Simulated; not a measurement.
# TaMo4: from a guess to a relaxed structure

The task: take a trial cell of TaMo4 to zero force and stress.

Method: DFT PBE, scalar-relativistic, plane waves, PAW.

2 further runs of the same task are left out: 1 that didn't finish, 1 set aside as unsound or not needed.

### 1 The structure to begin with

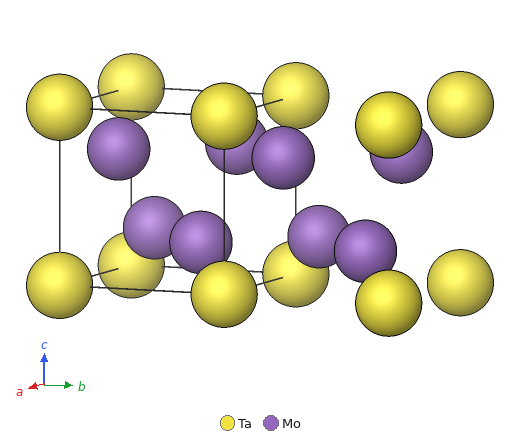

The starting structure, seen slightly off an axis (tantalum yellow, molybdenum purple). 1×2×1 cells are drawn. Atoms on the faces are drawn again on the opposite ones.

As a file:

```xyz
5
Lattice="4.5922 0.0000 0.0000 0.0000 4.5922 0.0000 0.0000 0.0000 4.5922" Properties=species:S:1:pos:R:3 pbc="T T T"
Ta    0.0000    0.0000    0.0000
Mo    1.1481    1.1481    1.1481
Mo    3.4442    3.4442    1.1481
Mo    1.1481    3.4442    3.4442
Mo    3.4442    1.1481    3.4442
```

A structure generator made this guess: species swapped into a database cell of SnI4 (P-43m, No. 215), with Ta on the Sn sites and Mo on the I sites. Lengths come from tabulated atomic sizes and are only a guess.

### 2 Probe: one point on a coarse mesh

Contents of input.yaml:

```yaml
crystal:
  lattice:
    - [4.59222247, 0.0, 0.0]
    - [0.0, 4.59222247, 0.0]
    - [0.0, 0.0, 4.59222247]
  atoms:
    - { symbol: Ta, position: [0.0, 0.0, 0.0] }
    - { symbol: Mo, position: [0.25, 0.25, 0.25] }
    - { symbol: Mo, position: [0.75, 0.75, 0.25] }
    - { symbol: Mo, position: [0.25, 0.75, 0.75] }
    - { symbol: Mo, position: [0.75, 0.25, 0.75] }
basis:
  ecutwfc: 420
kpoints:
  mp_grid: { grid: [4, 4, 4] }
hamiltonian:
  xc: pbe
scf:
  occupations: { method: gaussian, width: 0.1 }
  lower_state_search: "off"
output:
  forces: true
  stress: true
  eigenvalues: true
```

On the command line:

```console
> dft run input.yaml --threads 1 --pin off --max-ram 2560MiB --backend cpu --events-out ev --progress --plain --runs-dir out
```

The program printed (excerpt; [...] marks lines left out):

```text
[...]
SCF converged after 7 iterations
Free energy (F): -29735.862324 eV
[...]
E sigma→0 (E₀):  -29735.856261 eV
Entropy (-TS):   -0.012125 eV (-2.425 meV/atom)
Fermi energy:    16.194942 eV
[...]
--- Forces (eV/Å), atoms counted from 1 ---
  atom   1  Ta     0.00000000    -0.00000000     0.00000000
  atom   2  Mo     8.66745776     8.66745776     8.66745776
  atom   3  Mo    -8.66745776    -8.66745776     8.66745776
  atom   4  Mo     8.66745776    -8.66745776    -8.66745776
  atom   5  Mo    -8.66745776     8.66745776    -8.66745776
[...]
--- Stress (GPa, compression-positive) ---
       37.935453      -0.000000       0.000000
        0.000000      37.935453       0.000000
       -0.000000       0.000000      37.935453
  P = ⅓ Tr σ = 37.9355 GPa (379.355 kbar)
--- Band table (eV; the first three rows and the last of 10) ---
[...]
```

Wall time 3.3 s (1 thread of Intel Xeon at 2.70GHz, shared host); peak memory 0.35 GiB.

From the probe: pressure 37.9 GPa, largest force 15.01 eV/Å, gap on this mesh none (metal). A guess like this is first relaxed loosely on the coarse mesh.

### 3 A loose first relaxation

Changes to input.yaml since step 2:

```diff
@@ -24 +24,6 @@
   eigenvalues: true
+relax:
+  adjacent_minimum: "off"
+  f_tol: 0.04
+  max_steps: 70
+  cell: { stress_tol: 0.4 }
```

On the command line:

```console
> dft run input.yaml --threads 1 --pin off --max-ram 2560MiB --backend cpu --events-out ev --progress --plain --runs-dir out
```

The program printed:

```text
Warning: RAYON_NUM_THREADS=1 ignored (pool sized by the plan → 1); use --threads N
Engine: dft, x86_64-unknown-linux-gnu
Pseudopotentials: kind: paw
Pseudopotential: Ta, paw, valence charge 13, recommended cutoff 420 eV (normal), Ta.paw
Pseudopotential: Mo, paw, valence charge 14, recommended cutoff 420 eV (normal), Mo.paw
Functional definition: PBE
  parameter kappa = 0.804
  parameter beta = 0.06672455060314922
  exchange = pbe_x(kappa = kappa, mu = beta*pi^2/3)
  correlation = pbe_c(beta = beta)
Crystal: 5 atoms, lattice volume = 96.843 Å³
Basis set: ecut = 420 eV, 1863 PW (Γ), exchange–correlation on 64×64×64 points (8 copies of the dense FFT grid, shifted against one another)
Bands: 42, of which v1, the nominal top of the filled ones, is band 35 counted from 1 (34 counted from 0)
Symmetry: 24 space group operations
Space group: P-43m (ITA 215), of the structure as read, at distance tolerance 4.6e-5 Å
k-points: 10 of 64 (time reversal used)
Non-local potential: Ta, projectors of the file, l = 0: 3, l = 1: 2, l = 2: 2, l = 3: 1
Non-local potential: Mo, projectors of the file, l = 0: 3, l = 1: 2, l = 2: 2, l = 3: 1
PAW form: soft (Blöchl's): semilocal exchange-correlation on the pseudo side does not see the compensation charge
PAW one-centre angular grid: Ta, 590 points (default); XC on 64 Gauss nodes
PAW one-centre angular grid: Mo, 590 points (default); XC on 64 Gauss nodes
Initial density: superposition of atomic densities (neutral atoms: chi_scale 0, normalization atom), corrected by the library's trained network
Initial wavefunctions: pseudopotential atomic-orbital guess
Functional: x = pbe(κ = 0.804, μ = 0.2195149727645171), c = pbe(β = 0.06672455060314922)
SCF iter   1: F=—  HF=-29736.263276 eV  |F-HF|=—  |Δ(HF+E_count)|=         —  Δρ=3.45e-2  dr2=1.81e0  ethr=1.77e-3  ⟨swp⟩=5.6  Hψ=1446  notcnv=0
preconditioner: auto → Kerker (q_TF=auto, 2.578 Å⁻¹)  [metal: Δε(μ)=0.032 eV  Ē_g=3.452 eV  σ=0.100 eV  W_gap=0.18  n_scr=26 (ndim 8)  ℏωp=20.3 eV  f_vac=0.000  D(μ)=8.66/eV (n_scr^D=92)]
SCF iter   2: F=—  HF=-29735.931616 eV  |F-HF|=—  |Δ(HF+E_count)|=   3.32e-1  Δρ=1.44e-2  dr2=3.01e-1  ethr=1.77e-3  ⟨swp⟩=2.0  Hψ=593  notcnv=0  defer=10
SCF iter   3: F=—  HF=-29735.866042 eV  |F-HF|=—  |Δ(HF+E_count)|=   6.56e-2  Δρ=3.74e-3  dr2=1.93e-2  ethr=4.36e-4  ⟨swp⟩=2.0  Hψ=603  notcnv=0  defer=14
SCF iter   4: F=—  HF=-29735.862434 eV  |F-HF|=—  |Δ(HF+E_count)|=   3.61e-3  Δρ=9.22e-4  dr2=9.15e-4  ethr=2.80e-5  ⟨swp⟩=2.0  Hψ=535  notcnv=0  defer=14
SCF iter   5: F=—  HF=-29735.862254 eV  |F-HF|=—  |Δ(HF+E_count)|=   1.80e-4  Δρ=2.03e-4  dr2=3.34e-5  ethr=1.33e-6  ⟨swp⟩=2.0  Hψ=549  notcnv=0  defer=14
SCF iter   6: F=—  HF=-29735.862324 eV  |F-HF|=—  |Δ(HF+E_count)|=   7.00e-5  Δρ=4.78e-5  dr2=2.09e-6  ethr=4.83e-8  ⟨swp⟩=2.3  Hψ=661  notcnv=0  defer=14
SCF iter   7: F=-29735.862324 eV  HF=-29735.862324 eV  |F-HF|=1.39e-8  |Δ(HF+E_count)|=   1.25e-7  Δρ=9.87e-6  dr2=9.03e-8  ethr=1.45e-10  ⟨swp⟩=7.7  Hψ=1905  notcnv=0
SCF 1 converged in 7 iterations: F = -29735.862324 eV  dr2 = 9.03e-8
relax step   1: F+E_penalty+E_count = -29735.86232358 eV  Δ(F+E_penalty+E_count) = +0.000e0 eV  max|allowed force component| = 8.667e0 eV/Å  Δτ_max = 0.0000 Å  P = +37.935 GPa  Ω = 96.843 Å³  (7 SCF iters, dr2 threshold 1.00e-7 eV, accepted)
Crystal: 5 atoms, lattice volume = 99.622 Å³
Basis set: ecut = 420 eV, 1935 PW (Γ), exchange–correlation on 64×64×64 points (8 copies of the dense FFT grid, shifted against one another)
Initial density: handed on by an earlier stage of this run
Initial wavefunctions: those handed on with the density
SCF iter   1: F=—  HF=-29744.999528 eV  |F-HF|=—  |Δ(HF+E_count)|=         —  Δρ=4.23e-2  dr2=3.48e0  ethr=3.10e-3  ⟨swp⟩=6.9  Hψ=1634  notcnv=0
preconditioner: auto → Kerker (q_TF=auto, 2.566 Å⁻¹)  [metal: Δε(μ)=0.060 eV  Ē_g=3.123 eV  σ=0.100 eV  W_gap=0.30  n_scr=26 (ndim 8)  ℏωp=20.0 eV  f_vac=0.000  D(μ)=11.96/eV (n_scr^D=170)]
SCF iter   2: F=—  HF=-29744.563780 eV  |F-HF|=—  |Δ(HF+E_count)|=   4.36e-1  Δρ=2.11e-2  dr2=6.93e-1  ethr=3.10e-3  ⟨swp⟩=2.1  Hψ=591  notcnv=0  defer=3
SCF iter   3: F=—  HF=-29744.455637 eV  |F-HF|=—  |Δ(HF+E_count)|=   1.08e-1  Δρ=4.20e-3  dr2=1.02e-2  ethr=1.00e-3  ⟨swp⟩=2.2  Hψ=619  notcnv=0  defer=11
SCF iter   4: F=—  HF=-29744.455253 eV  |F-HF|=—  |Δ(HF+E_count)|=   3.85e-4  Δρ=6.87e-4  dr2=4.76e-4  ethr=1.48e-5  ⟨swp⟩=2.3  Hψ=630  notcnv=0  defer=11
SCF iter   5: F=—  HF=-29744.455354 eV  |F-HF|=—  |Δ(HF+E_count)|=   1.02e-4  Δρ=1.61e-4  dr2=2.43e-5  ethr=6.89e-7  ⟨swp⟩=2.0  Hψ=556  notcnv=0  defer=13
SCF iter   6: F=—  HF=-29744.455354 eV  |F-HF|=—  |Δ(HF+E_count)|=   3.82e-8  Δρ=3.22e-5  dr2=1.41e-6  ethr=3.52e-8  ⟨swp⟩=2.0  Hψ=553  notcnv=0  defer=13
SCF iter   7: F=-29744.455354 eV  HF=-29744.455354 eV  |F-HF|=2.48e-8  |Δ(HF+E_count)|=   1.96e-7  Δρ=6.93e-6  dr2=5.95e-8  ethr=7.25e-10  ⟨swp⟩=8.9  Hψ=1653  notcnv=0
SCF 2 converged in 7 iterations: F = -29744.455354 eV  dr2 = 5.95e-8
relax step   2: F+E_penalty+E_count = -29744.45535377 eV  Δ(F+E_penalty+E_count) = -8.593e0 eV  max|allowed force component| = 4.268e0 eV/Å  Δτ_max = 0.1949 Å  P = +5.393 GPa  Ω = 99.622 Å³  energy of the carried Pulay correction = -1.091e-3 eV  (7 SCF iters, dr2 threshold 5.00e-7 eV, accepted)
Crystal: 5 atoms, lattice volume = 91.303 Å³
Basis set: ecut = 420 eV, 1791 PW (Γ), exchange–correlation on 64×64×64 points (8 copies of the dense FFT grid, shifted against one another)
iter 1 solved again at ethr=2.73e-3 eV; its pass at ethr=3.10e-3 eV (dr2=1.89e0 eV) is discarded
SCF iter   1: F=—  HF=-29748.557985 eV  |F-HF|=—  |Δ(HF+E_count)|=         —  Δρ=3.51e-2  dr2=1.90e0  ethr=2.73e-3  ⟨swp⟩=1.0  Hψ=2317  notcnv=0
preconditioner: auto → Kerker (q_TF=auto, 2.604 Å⁻¹)  [metal: Δε(μ)=0.064 eV  Ē_g=3.776 eV  σ=0.100 eV  W_gap=0.35  n_scr=26 (ndim 8)  ℏωp=20.9 eV  f_vac=0.000  D(μ)=8.61/eV (n_scr^D=92)]
SCF iter   2: F=—  HF=-29748.336056 eV  |F-HF|=—  |Δ(HF+E_count)|=   2.22e-1  Δρ=1.91e-2  dr2=4.61e-1  ethr=2.73e-3  ⟨swp⟩=1.7  Hψ=461  notcnv=0
SCF iter   3: F=—  HF=-29748.260794 eV  |F-HF|=—  |Δ(HF+E_count)|=   7.53e-2  Δρ=2.99e-3  dr2=5.74e-3  ethr=6.68e-4  ⟨swp⟩=2.6  Hψ=638  notcnv=0
SCF iter   4: F=—  HF=-29748.260690 eV  |F-HF|=—  |Δ(HF+E_count)|=   1.04e-4  Δρ=4.76e-4  dr2=1.89e-4  ethr=8.32e-6  ⟨swp⟩=2.0  Hψ=594  notcnv=0
SCF iter   5: F=—  HF=-29748.260722 eV  |F-HF|=—  |Δ(HF+E_count)|=   3.11e-5  Δρ=9.86e-5  dr2=8.02e-6  ethr=2.74e-7  ⟨swp⟩=2.0  Hψ=568  notcnv=0
SCF iter   6: F=-29748.260722 eV  HF=-29748.260722 eV  |F-HF|=3.77e-8  |Δ(HF+E_count)|=   7.38e-7  Δρ=2.01e-5  dr2=3.52e-7  ethr=7.25e-10  ⟨swp⟩=7.1  Hψ=1868  notcnv=0
the search or the solves at the SCF's close seem to have found levels that the self-consistency loop had missed (the run counts 1). By its estimate they hold under 1e-12 electrons; where the run keeps them, the occupations were computed again with them
SCF 3 converged in 6 iterations: F = -29748.260722 eV  dr2 = 3.52e-7
relax step   3: F+E_penalty+E_count = -29748.26072226 eV  Δ(F+E_penalty+E_count) = -3.805e0 eV  max|allowed force component| = 1.373e0 eV/Å  Δτ_max = 0.1973 Å  P = +10.980 GPa  Ω = 91.303 Å³  energy of the carried Pulay correction = +2.271e-3 eV  (6 SCF iters, dr2 threshold 5.00e-7 eV, accepted)
[... 11 lines left out ...]
relax step   4: F+E_penalty+E_count = -29748.74229534 eV  Δ(F+E_penalty+E_count) = -4.816e-1 eV  max|allowed force component| = 5.734e-2 eV/Å  Δτ_max = 0.0678 Å  P = +7.303 GPa  Ω = 94.495 Å³  energy of the carried Pulay correction = +9.466e-4 eV  (6 SCF iters, dr2 threshold 5.00e-7 eV, accepted)
[... 11 lines left out ...]
relax step   5: F+E_penalty+E_count = -29748.81548727 eV  Δ(F+E_penalty+E_count) = -7.319e-2 eV  max|allowed force component| = 1.716e-1 eV/Å  Δτ_max = 0.0037 Å  P = +2.571 GPa  Ω = 96.978 Å³  energy of the carried Pulay correction = -5.372e-5 eV  (6 SCF iters, dr2 threshold 5.00e-7 eV, accepted)
[... 11 lines left out ...]
relax step   6: F+E_penalty+E_count = -29748.83816771 eV  Δ(F+E_penalty+E_count) = -2.268e-2 eV  max|allowed force component| = 2.153e-2 eV/Å  Δτ_max = 0.0112 Å  P = +0.204 GPa  Ω = 98.852 Å³  energy of the carried Pulay correction = -7.921e-4 eV  (6 SCF iters, dr2 threshold 5.00e-7 eV, accepted)
Initial wavefunctions: pseudopotential atomic-orbital guess (no wavefunctions were taken with the density)
iter 1 solved again at ethr=6.05e-9 eV; its pass at ethr=3.10e-3 eV (dr2=4.18e-6 eV) is discarded
SCF iter   1: F=—  HF=-29748.838488 eV  |F-HF|=—  |Δ(HF+E_count)|=         —  Δρ=1.75e-4  dr2=8.27e-7  ethr=6.05e-9  ⟨swp⟩=3.7  Hψ=2901  notcnv=0
preconditioner: auto → Kerker (q_TF=auto, 2.570 Å⁻¹)  [metal: Δε(μ)=0.041 eV  Ē_g=3.608 eV  σ=0.100 eV  W_gap=0.23  n_scr=26 (ndim 8)  ℏωp=20.1 eV  f_vac=0.000  D(μ)=10.33/eV (n_scr^D=146)]
SCF iter   2: F=—  HF=-29748.838651 eV  |F-HF|=—  |Δ(HF+E_count)|=   1.63e-4  Δρ=8.91e-5  dr2=2.16e-7  ethr=1.20e-9  ⟨swp⟩=1.0  Hψ=420  notcnv=0
iter 3 did not close the SCF: its close was put off for the readings that it lacked (scf_convergence_deferred on its scf_iter line)
SCF iter   3: F=-29748.838676 eV  HF=-29748.838676 eV  |F-HF|=1.60e-10  |Δ(HF+E_count)|=   2.49e-5  Δρ=8.02e-7  dr2=2.24e-10  ethr=3.13e-10  ⟨swp⟩=1.0  Hψ=420  notcnv=0
iter 4 did not close the SCF: its close was put off for the readings that it lacked (scf_convergence_deferred on its scf_iter line)
SCF iter   4: F=-29748.838676 eV  HF=-29748.838676 eV  |F-HF|=7.28e-12  |Δ(HF+E_count)|=  1.64e-10  Δρ=2.06e-7  dr2=2.94e-11  ethr=1.00e-12  ⟨swp⟩=2.0  Hψ=757  notcnv=0
iter 5 did not close the SCF: its close was put off for the readings that it lacked (scf_convergence_deferred on its scf_iter line)
SCF iter   5: F=-29748.838676 eV  HF=-29748.838676 eV  |F-HF|=1.46e-11  |Δ(HF+E_count)|=  3.64e-12  Δρ=5.76e-8  dr2=3.83e-12  ethr=1.00e-12  ⟨swp⟩=1.0  Hψ=420  notcnv=0
iter 6 did not close the SCF: its close was put off for the readings that it lacked (scf_convergence_deferred on its scf_iter line)
SCF iter   6: F=-29748.838676 eV  HF=-29748.838676 eV  |F-HF|=3.64e-12  |Δ(HF+E_count)|=  1.09e-11  Δρ=1.40e-8  dr2=2.04e-13  ethr=1.00e-12  ⟨swp⟩=1.0  Hψ=420  notcnv=0
SCF iter   7: F=-29748.838676 eV  HF=-29748.838676 eV  |F-HF|=1.46e-11  |Δ(HF+E_count)|=  1.09e-11  Δρ=3.63e-9  dr2=1.36e-14  ethr=1.00e-12  ⟨swp⟩=1.0  Hψ=880  notcnv=0
SCF 7 converged in 7 iterations: F = -29748.838676 eV  dr2 = 1.36e-14
relax step   7: F+E_penalty+E_count = -29748.83867590 eV  Δ(F+E_penalty+E_count) = -5.082e-4 eV  max|allowed force component| = 2.156e-2 eV/Å  Δτ_max = 0.0000 Å  P = +0.181 GPa  Ω = 98.852 Å³  stress off target by 1.81e-1 GPa  SCF on the basis re-selected at this cell (its energy is not comparable with the rows above)  (7 SCF iters)
basis re-selected at this cell: Δ(F+E_penalty+E_count) = -5.082e-4 eV, ΔP = -0.023 GPa vs the last step (what re-selecting the basis moved, of the pressure what is left beyond the Pulay correction that the steps carried, after the strain that the cell walked since its last selection, with what the two solves' SCF thresholds leave and, on support functions, any second-order correction that the steps lacked; it is no measure of the basis error at this ecutwfc). This SCF's stress stands 1.81e-1 GPa from its target on what of the cell is left free (relax.cell.stress_tol is 4.00e-1 GPa) and its largest allowed force component is 2.16e-2 eV/Å (relax.f_tol is 4.00e-2 eV/Å): within both
SCF converged after 7 iterations
Free energy (F): -29748.838676 eV
Harris-Foulkes:  -29748.838676 eV  (|F-HF|=1.46e-11)
Internal energy: -29748.787028 eV  (E = F + TS)
E sigma→0 (E₀):  -29748.812852 eV
Entropy (-TS):   -0.051648 eV (-10.330 meV/atom)
Fermi energy:    15.940643 eV
--- Per-component energies (eV) ---
  E_band       = -624.818743
  E_kinetic    = 2129.737300
  E_local      = -5052.119794  (includes V_loc(G=0)·N_el)
  E_nonlocal   = 597.993227
  E_hartree    = 1752.630080
  E_xc         = -946.580964
  E_vxc        = -1112.241527  (∫ρ·V_xc dr)
  E_paw        = -21205.370489  (= ΣΔE_a)
  E_vpaw       = -693.448418  (= ΣTr[D̂ρ^β])
  E_aug_tail   = 0.000308  (compensation charges beyond the density's cutoff)
  E_ewald      = -7025.076696
  E_smearing   = -0.051648  (= −TS)
  E_closure    = 0.000000  (closes the sum)
  Σ components = -29748.838676   (vs F -29748.838676, Δ=0.00e0)
--- Forces (eV/Å), atoms counted from 1 ---
  atom   1  Ta    -0.00000000     0.00000000    -0.00000000
  atom   2  Mo     0.02155590     0.02155590     0.02155590
  atom   3  Mo    -0.02155590    -0.02155590     0.02155590
  atom   4  Mo     0.02155590    -0.02155590    -0.02155590
  atom   5  Mo    -0.02155590     0.02155590    -0.02155590
  max |Σ_I F_I| component: 3.47e-17 eV/Å
--- Stress (GPa, compression-positive) ---
        0.181350      -0.000000       0.000000
       -0.000000       0.181350       0.000000
        0.000000       0.000000       0.181350
  P = ⅓ Tr σ = 0.1814 GPa (1.814 kbar)
--- Band table (eV; the first three rows and the last of 10) ---
  k-point 0: bands = ["-51.3653", "-44.9649", "-44.6588", "-44.6588", "-44.6588", "-19.9576", "-19.3774", "-19.3774", "-19.3774", "-19.1603", "-19.1603", "-18.6157", "-18.6157", "-18.6157", "-18.5502", "-18.5502", "-18.5502", "-17.5175", "-17.5175", "-17.5175", "9.7644", "11.7885", "12.1716", "12.1716", "12.1716", "12.4711", "12.4711", "14.6766", "14.6766", "14.9415", "14.9415", "14.9415", "15.6861", "15.6861", "15.6861", "18.0615", "18.0615", "18.0615", "18.5028", "18.5028", "18.5028", "18.6397"]
  k-point 1: bands = ["-51.3653", "-44.9634", "-44.6605", "-44.6588", "-44.6588", "-20.0658", "-19.3632", "-19.3632", "-19.3017", "-19.1493", "-19.1179", "-18.6773", "-18.6773", "-18.5623", "-18.5276", "-18.5276", "-18.5186", "-17.6306", "-17.4913", "-17.4913", "10.3577", "11.5195", "12.3477", "12.3477", "12.4561", "12.7625", "12.8095", "14.1660", "14.5710", "14.8687", "14.8891", "14.8891", "15.3030", "15.7841", "15.7841", "16.6582", "17.5097", "17.5097", "18.0054", "18.1236", "18.4554", "18.4554"]
  k-point 2: bands = ["-51.3652", "-44.9619", "-44.6621", "-44.6588", "-44.6588", "-20.1468", "-19.3479", "-19.3479", "-19.2744", "-19.1379", "-19.0657", "-18.7248", "-18.7248", "-18.5749", "-18.5191", "-18.5191", "-18.3650", "-17.7887", "-17.4662", "-17.4662", "11.4761", "11.6016", "12.0381", "12.5481", "12.5481", "12.8918", "13.4928", "13.6819", "14.0266", "14.0862", "14.8524", "14.8524", "15.7961", "15.7961", "15.9232", "16.0426", "17.1216", "17.3265", "17.3265", "17.7503", "18.0547", "18.0547"]
  k-point 9: bands = ["-51.3651", "-44.9409", "-44.6671", "-44.6671", "-44.6671", "-19.9563", "-19.4966", "-19.4966", "-19.4966", "-18.9812", "-18.9812", "-18.6628", "-18.6628", "-18.6628", "-18.5017", "-18.5017", "-18.5017", "-17.5221", "-17.5221", "-17.5221", "11.1186", "12.6697", "12.6697", "12.6697", "13.7455", "13.7455", "13.7455", "13.8661", "13.8661", "14.9086", "14.9086", "14.9086", "16.0094", "16.0094", "16.0094", "16.0737", "16.0737", "16.0737", "16.4626", "17.4825", "17.4825", "18.8493"]
--- Relaxed structure (6 steps of the walk, 6 accepted, 1 SCFs on fresh bases) ---
  F+E_penalty+E_count = -29748.83867590 eV   max|allowed force component| = 2.156e-2 eV/Å   (the final SCF, on the basis selected at the relaxed cell)
  cell:  # Å, volume = 98.8525 Å³
    - [4.623766015280223, 2.2469182684517774e-34, 7.471005441803034e-33]
    - [6.098778157226249e-34, 4.623766015280223, -3.595067030321959e-33]
    - [6.122854480731968e-33, -3.081485711818696e-33, 4.623766015280223]
  atoms:
    - { symbol: Ta, position: [6.648443836648837e-18, 2.455391189671448e-18, 6.044039851498944e-19] }
    - { symbol: Mo, position: [0.30877831935932887, 0.30877831935932887, 0.30877831935932887] }
    - { symbol: Mo, position: [0.6912216806406712, 0.6912216806406712, 0.30877831935932887] }
    - { symbol: Mo, position: [0.30877831935932887, 0.6912216806406712, 0.6912216806406712] }
    - { symbol: Mo, position: [0.6912216806406712, 0.30877831935932887, 0.6912216806406712] }
```

Run time: 24 s. Hardware: 1 thread of Intel Xeon at 2.70GHz, shared host; peak memory 0.38 GiB.

The steps of the relaxation:

```
step  energy from step 1 (eV/cell)  largest force component (eV/Å)  pressure (GPa)  volume (Å³)
   1                        0.0000                          8.6675           37.94        96.84
   2                       -8.5930                          4.2676            5.39        99.62
   3                      -12.3984                          1.3730           10.98        91.30
   4                      -12.8800                          0.0573            7.30        94.50
   5                      -12.9532                          0.1716            2.57        96.98
   6                      -12.9758                          0.0215            0.20        98.85
   7                      -12.9764                          0.0216            0.18        98.85
```

Step 1 is the start. Step 7 repeats the geometry before it on a plane-wave basis chosen anew for that cell, so its energy need not be comparable with the rows above.

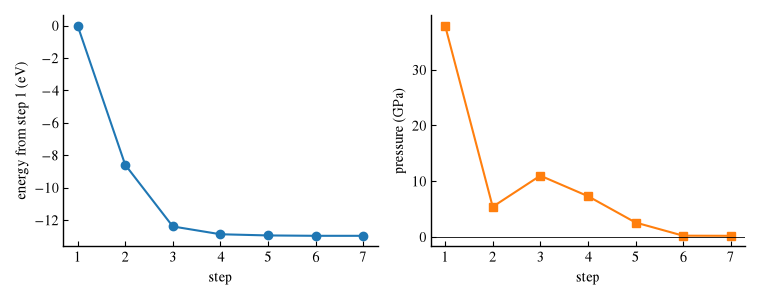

Energy and pressure along the relaxation.

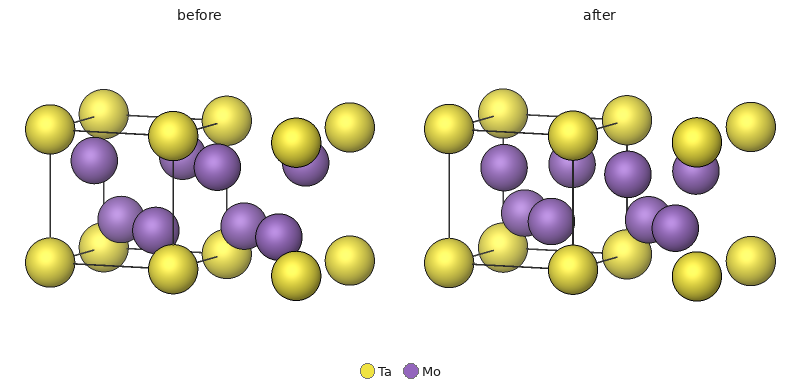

Before and after, at one scale.

|  | before | after | change |
| --- | --- | --- | --- |
| a (Å) | 4.592 | 4.624 | +0.7 % |
| b (Å) | 4.592 | 4.624 | +0.7 % |
| c (Å) | 4.592 | 4.624 | +0.7 % |
| volume (Å³/atom) | 19.37 | 19.77 | +2.1 % |
| shortest distance (Å) | 1.988 | 2.473 | +24.4 % |
| space group (0.01 Å) | P-43m | P-43m | same |

The run keeps the 24 symmetry operations of the start, so it could not have lowered the symmetry.

(Continued in part 2 of 3.)
